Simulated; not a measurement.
## Zn$_{2}$H$_{10}$O$_{5}$ (charge +1): geometry relaxation (part 1 of 2)

The run: geometry relaxation of Zn$_{2}$H$_{10}$O$_{5}$, charge +1, multiplicity 2. Method and program: UKS PBE0-D4/def2-SVP.

Figures and captions count atoms from 1; the log counts them from 0 in places.

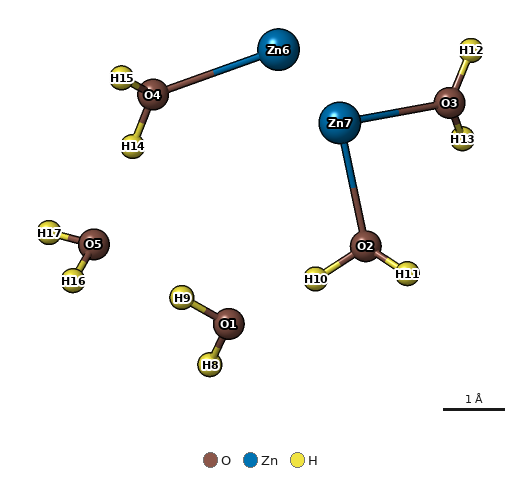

*The starting structure (ball-and-stick view, seen at a tilt; atoms are numbered from 1 in the order of the input). Sticks mark near contacts.*

Bond lengths as drawn: H–O 0.96 to 1.00 Å and O–Zn 2.12 to 2.22 Å.

## Summary

- outcome: converged
- total energy: −107187.4718 eV
- mean-field energy: −107187.2598 eV
- ⟨S²⟩: 0.758
- SCF solution under orbital rotations: stable
- largest force (length of the vector) at the end: 0.003 eV/Å
- hardware: 8 threads of Arm Neoverse V1, 24 GiB of memory available, shared host
- wall time: 53 s (CPU time 6.6 min)
- peak memory: 1 GiB

## Input
```yaml
crystal:
  periodic: [false, false, false]
  atoms:
    - { symbol: O, position_ang: [-0.2224909, -0.57442425, 3.21431708] }
    - { symbol: O, position_ang: [1.00531594, -1.7692452, 1.22775212] }
    - { symbol: O, position_ang: [0.94759612, -2.75439016, -1.44339283] }
    - { symbol: O, position_ang: [-1.25474823, 2.57468977, -0.01069105] }
    - { symbol: O, position_ang: [-1.75360792, 1.82975254, 2.70572057] }
    - { symbol: Zn, position_ang: [0.00716373, 1.41331153, -1.4246749] }
    - { symbol: Zn, position_ang: [0.20286211, -0.92706729, -0.5497972] }
    - { symbol: H, position_ang: [-0.56515249, -1.03197275, 3.98555502] }
    - { symbol: H, position_ang: [-0.78367458, 0.20197164, 3.06035839] }
    - { symbol: H, position_ang: [0.56772534, -1.35819362, 2.02125278] }
    - { symbol: H, position_ang: [1.9556531, -1.7495926, 1.38330336] }
    - { symbol: H, position_ang: [0.83251581, -2.99257052, -2.36931182] }
    - { symbol: H, position_ang: [0.93288909, -3.56771198, -0.92680639] }
    - { symbol: H, position_ang: [-1.40073249, 2.36098303, 0.92794022] }
    - { symbol: H, position_ang: [-1.36604015, 3.52298952, -0.12381986] }
    - { symbol: H, position_ang: [-1.4863794, 2.49000037, 3.35520007] }
    - { symbol: H, position_ang: [-2.70648508, 1.73195997, 2.81336443] }
magnetization:
  spin_polarized: true
  initial_magnetization: 1
total_charge: 1
basis:
  gaussian: { orbitals: def2-SVP }
hamiltonian:
  xc: pbe0
  dispersion: d4
relax:
  f_tol: 0.004
  max_steps: 80
```

Command:
```bash
dft run input.yaml --threads 8 --pin off --max-ram 22528MiB --backend cpu --events-out ev --progress --plain --runs-dir out
```

## Log
```
The last accepted step is kept in [file] (removed where the run ends without a failure and the disk answers)
Engine: dft, aarch64-unknown-linux-gnu
Functional definition: PBE0
  parameter a = 0.25
  parameter kappa = 0.804
  parameter beta = 0.06672455060314922
  exchange = (1 - a)*pbe_x(kappa = kappa, mu = beta*pi^2/3) + a*exact_x
  correlation = pbe_c(beta = beta)
1883 factors; integrals over basis functions are off by at most 4.8e-4 eV
mean field evaluation 1: about -107162.1321 eV, gradient 8.6e1 eV
mean field evaluation 2: about -107126.7107 eV, gradient 1.3e2 eV
mean field evaluation 4: about -107186.9120 eV, gradient 8.2e0 eV
mean field evaluation 8: about -107187.2336 eV, gradient 2.4e-1 eV
mean field evaluation 16: about -107187.2339 eV, gradient 4.1e-4 eV
mean field -107187.23388892 eV, -3939.0581913011 hartree, gradient 6.6e-5 eV, S^2 0.758419; 0 other end points of the search recorded, 0 dependent functions left out
the calculation of the forces begins
reference -107187.23393971 eV, -3939.0581931678 hartree; 55, 54 occupied and 127, 128 virtual orbitals, 1883 factors
relax step   1: F+E_penalty+E_count = -107187.43975580 eV  Δ(F+E_penalty+E_count) = +0.000e0 eV  max|allowed force component| = 3.845e-1 eV/Å  Δτ_max = 0.0000 Å  (34 SCF iters, accepted)
these checks for a lower state are left out or cut short: starts, cluster_reference, orbital_swaps, neighbouring_geometries, increment
1883 factors; integrals over basis functions are off by at most 4.9e-4 eV
mean field -107187.25210901 eV, -3939.0588608771 hartree, gradient 2.5e-5 eV, S^2 0.758324; 0 other end points of the search recorded, 0 dependent functions left out
the calculation of the forces begins
reference -107187.25215962 eV, -3939.0588627370 hartree; 55, 54 occupied and 127, 128 virtual orbitals, 1883 factors
relax step   2: F+E_penalty+E_count = -107187.46133442 eV  Δ(F+E_penalty+E_count) = -2.158e-2 eV  max|allowed force component| = 1.912e-1 eV/Å  Δτ_max = 0.0708 Å  (34 SCF iters, accepted)
these checks for a lower state are left out or cut short: starts, cluster_reference, orbital_swaps, neighbouring_geometries, increment
1883 factors; integrals over basis functions are off by at most 5.1e-4 eV
mean field evaluation 32: about -107187.2579 eV, gradient 9.6e-4 eV
mean field -107187.25789101 eV, -3939.0590733619 hartree, gradient 2.6e-5 eV, S^2 0.758262; 0 other end points of the search recorded, 0 dependent functions left out
the calculation of the forces begins
reference -107187.25794167 eV, -3939.0590752236 hartree; 55, 54 occupied and 127, 128 virtual orbitals, 1883 factors
relax step   3: F+E_penalty+E_count = -107187.47032246 eV  Δ(F+E_penalty+E_count) = -8.988e-3 eV  max|allowed force component| = 5.353e-2 eV/Å  Δτ_max = 0.0826 Å  (34 SCF iters, accepted)
these checks for a lower state are left out or cut short: starts, cluster_reference, orbital_swaps, neighbouring_geometries, increment
1883 factors; integrals over basis functions are off by at most 5.0e-4 eV
mean field -107187.25889773 eV, -3939.0591103582 hartree, gradient 2.7e-5 eV, S^2 0.758232; 0 other end points of the search recorded, 0 dependent functions left out
the calculation of the forces begins
reference -107187.25894839 eV, -3939.0591122199 hartree; 55, 54 occupied and 127, 128 virtual orbitals, 1883 factors
relax step   4: F+E_penalty+E_count = -107187.47098807 eV  Δ(F+E_penalty+E_count) = -6.656e-4 eV  max|allowed force component| = 3.284e-2 eV/Å  Δτ_max = 0.0255 Å  (36 SCF iters, accepted)
these checks for a lower state are left out or cut short: starts, cluster_reference, orbital_swaps, neighbouring_geometries, increment
1883 factors; integrals over basis functions are off by at most 5.0e-4 eV
mean field -107187.25914566 eV, -3939.0591194694 hartree, gradient 2.6e-5 eV, S^2 0.758027; 0 other end points of the search recorded, 0 dependent functions left out
the calculation of the forces begins
reference -107187.25919635 eV, -3939.0591213321 hartree; 55, 54 occupied and 127, 128 virtual orbitals, 1883 factors
relax step   5: F+E_penalty+E_count = -107187.47115012 eV  Δ(F+E_penalty+E_count) = -1.621e-4 eV  max|allowed force component| = 3.270e-2 eV/Å  Δτ_max = 0.0289 Å  (36 SCF iters, accepted)
these checks for a lower state are left out or cut short: starts, cluster_reference, orbital_swaps, neighbouring_geometries, increment
1883 factors; integrals over basis functions are off by at most 5.0e-4 eV
mean field -107187.25977004 eV, -3939.0591424149 hartree, gradient 2.5e-5 eV, S^2 0.758078; 0 other end points of the search recorded, 0 dependent functions left out
the calculation of the forces begins
reference -107187.25982071 eV, -3939.0591442771 hartree; 55, 54 occupied and 127, 128 virtual orbitals, 1883 factors
relax step   6: F+E_penalty+E_count = -107187.47160291 eV  Δ(F+E_penalty+E_count) = -4.528e-4 eV  max|allowed force component| = 1.555e-2 eV/Å  Δτ_max = 0.0156 Å  (30 SCF iters, accepted)
these checks for a lower state are left out or cut short: starts, cluster_reference, orbital_swaps, neighbouring_geometries, increment
1883 factors; integrals over basis functions are off by at most 5.0e-4 eV
mean field -107187.25973658 eV, -3939.0591411851 hartree, gradient 2.2e-5 eV, S^2 0.758233; 0 other end points of the search recorded, 0 dependent functions left out
the calculation of the forces begins
reference -107187.25978725 eV, -3939.0591430474 hartree; 55, 54 occupied and 127, 128 virtual orbitals, 1883 factors
relax step   7: F+E_penalty+E_count = -107187.47170455 eV  Δ(F+E_penalty+E_count) = -1.016e-4 eV  max|allowed force component| = 8.284e-3 eV/Å  Δτ_max = 0.0127 Å  (30 SCF iters, accepted)
these checks for a lower state are left out or cut short: starts, cluster_reference, orbital_swaps, neighbouring_geometries, increment
1883 factors; integrals over basis functions are off by at most 5.0e-4 eV
mean field evaluation 64: about -107187.2598 eV, gradient 8.0e-4 eV
mean field -107187.25977530 eV, -3939.0591426083 hartree, gradient 2.1e-5 eV, S^2 0.758196; 0 other end points of the search recorded, 0 dependent functions left out
the calculation of the forces begins
reference -107187.25982599 eV, -3939.0591444710 hartree; 55, 54 occupied and 127, 128 virtual orbitals, 1883 factors
relax step   8: F+E_penalty+E_count = -107187.47174264 eV  Δ(F+E_penalty+E_count) = -3.809e-5 eV  max|allowed force component| = 5.733e-3 eV/Å  Δτ_max = 0.0112 Å  (29 SCF iters, accepted)
these checks for a lower state are left out or cut short: starts, cluster_reference, orbital_swaps, neighbouring_geometries, increment
1883 factors; integrals over basis functions are off by at most 5.0e-4 eV
mean field -107187.25977958 eV, -3939.0591427654 hartree, gradient 2.2e-5 eV, S^2 0.758179; 0 other end points of the search recorded, 0 dependent functions left out
the calculation of the forces begins
reference -107187.25983027 eV, -3939.0591446282 hartree; 55, 54 occupied and 127, 128 virtual orbitals, 1883 factors
relax step   9: F+E_penalty+E_count = -107187.47175430 eV  Δ(F+E_penalty+E_count) = -1.166e-5 eV  max|allowed force component| = 2.901e-3 eV/Å  Δτ_max = 0.0037 Å  (29 SCF iters, accepted)
```

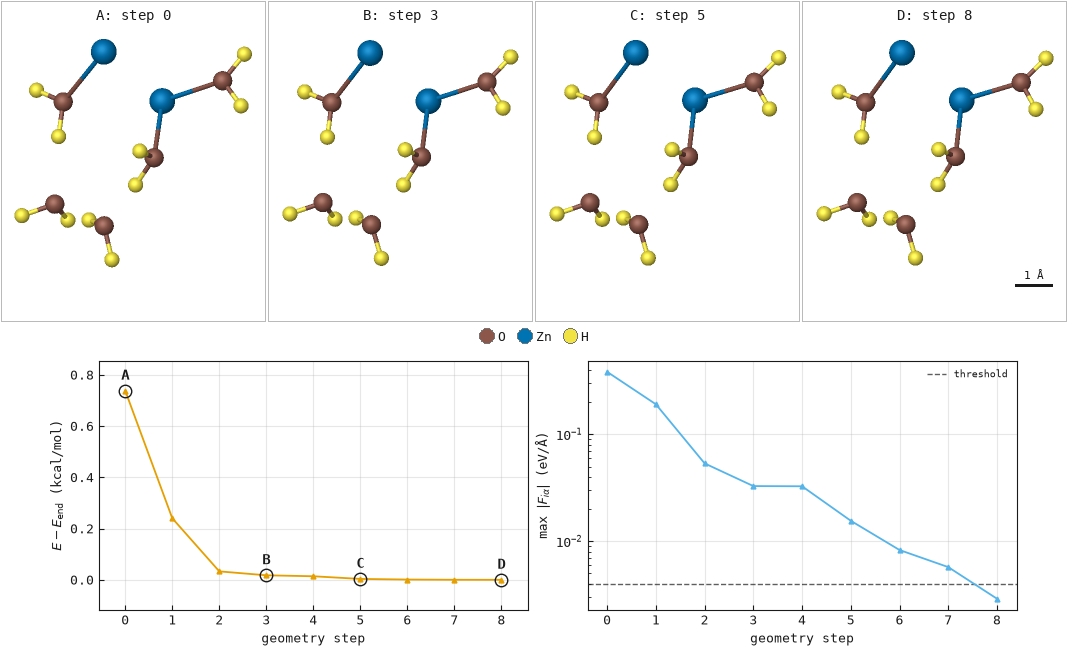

*Frames of the relaxation (ball-and-stick view, seen at a tilt) above the curves, on which the letters mark them (the first geometry is step 0 here and step 1 in the log).*

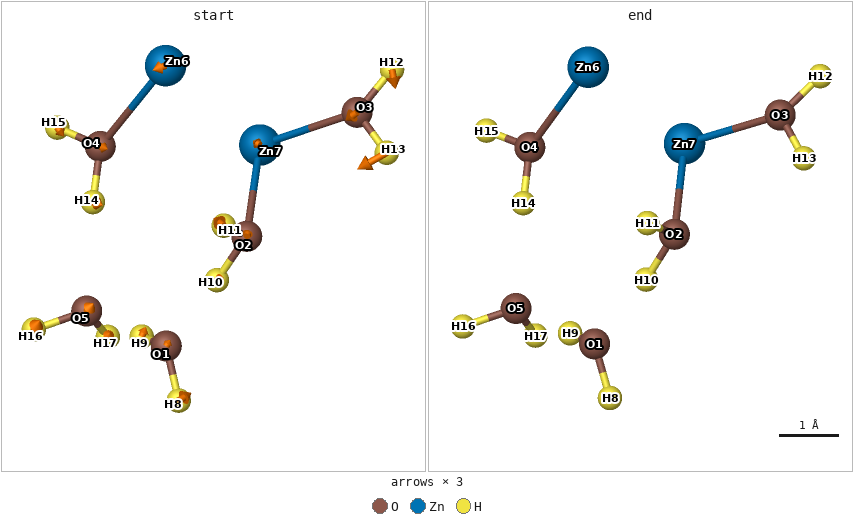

*Before (left) and after (right) the relaxation, at one scale (ball-and-stick view, seen at a tilt). The orange arrows give the displacements, magnified 3 times.*

After 8 geometry steps the energy has fallen by 0.74 kcal/mol. Largest force component: 0.38 eV/Å at the start, 0.0029 eV/Å at the end. H13 moves most after the best rigid fit: 0.20 Å. Largest moves by element: H 0.20 Å, O 0.10 Å, Zn 0.08 Å. Among the contacts that change: O4–Zn6 2.223 → 2.157 Å, O3–Zn7 2.166 → 2.116 Å, O2–Zn7 2.124 → 2.106 Å, O2–H10 0.995 → 1.001 Å. Among the angles that change: Zn7–O3–H12 124.3° → 128.5°, Zn7–O3–H13 119.1° → 115.7°, O2–Zn7–O3 83.2° → 80.8°. (Atoms are counted from 1 in the order of the input.)
